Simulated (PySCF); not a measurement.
# CH₉ClOSi₃: what the fields show

```tsv
atom	x (Å)	y (Å)	z (Å)
Si	1.8273	-1.1399	0.2448
C	1.4296	0.7127	0.0953
Si	-0.1288	1.0911	-0.9065
Cl	-0.6057	3.0422	-0.7477
O	-1.3743	0.2311	-0.3446
Si	-2.4327	-0.4184	0.7020
H	2.0782	-1.6960	-1.0867
H	3.0357	-1.2848	1.0643
H	0.7207	-1.8546	0.8826
H	1.3250	1.1282	1.0993
H	2.2782	1.2274	-0.3556
H	-0.0546	0.7348	-2.3159
H	-1.7913	-0.4892	2.0150
H	-2.7131	-1.7374	0.1431
H	-3.5986	0.4606	0.7190
```

Geometry: GFN2-xTB.

These are results of PBE0/pcSseg-1, SCF density, gas phase, non-relativistic in PySCF, not measurements.

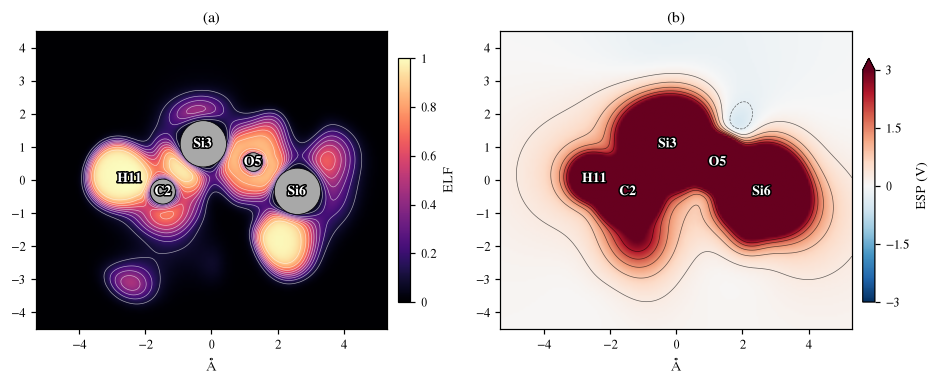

Figure 1. (a) ELF; (b) molecular electrostatic potential on the plane of atoms Si3, C2 and H11. Grey discs cover the atomic cores in the ELF map.

> What does the map show?

- Atoms in the plane: C, Si, O and H.
- Si–O (1.61 Å): the ELF peaks at about 0.85 between the atoms: a polar covalent bond.
- C–Si (1.89 Å): the ELF peaks at about 0.95 between the atoms: a covalent bond.
- C–H (1.09 Å): the ELF climbs to about 1 towards the hydrogen, as it does in any bond to H (a covalent bond by its length).
- In this plane, outside the dense part of the molecule, the potential is most negative (−0.5 V) near O5.

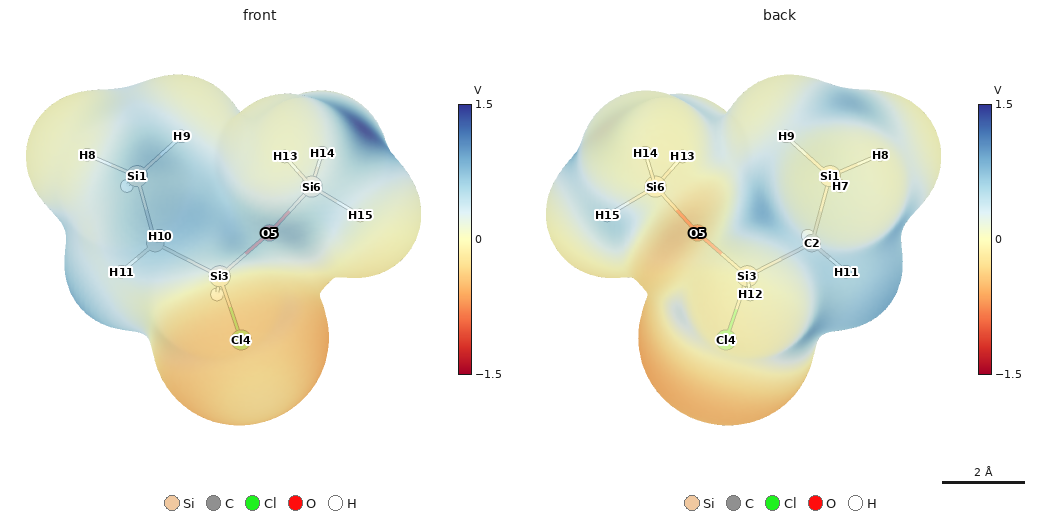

Figure 2. The electrostatic potential painted on the density surface at 0.001 e/bohr³, seen from the front and from behind; the colour scale runs from red (negative) to blue (positive).

> Which sites attract a positive test charge, and which a negative one?

A positive charge is drawn to the negative regions and a negative charge to the positive ones. The most negative region (about −0.6 V) lies over Cl4, the most positive (about +1.2 V) over Si6.

> How polar is the molecule by this calculation?

Its dipole moment is 1.47 D.

Timing: the PBE0/pcSseg-1 NMR shielding run behind this (15 atoms in its input) took 57 s on one thread of Arm Neoverse N1, with a peak memory of 0.81 GiB. The host was shared, so the time is rough.
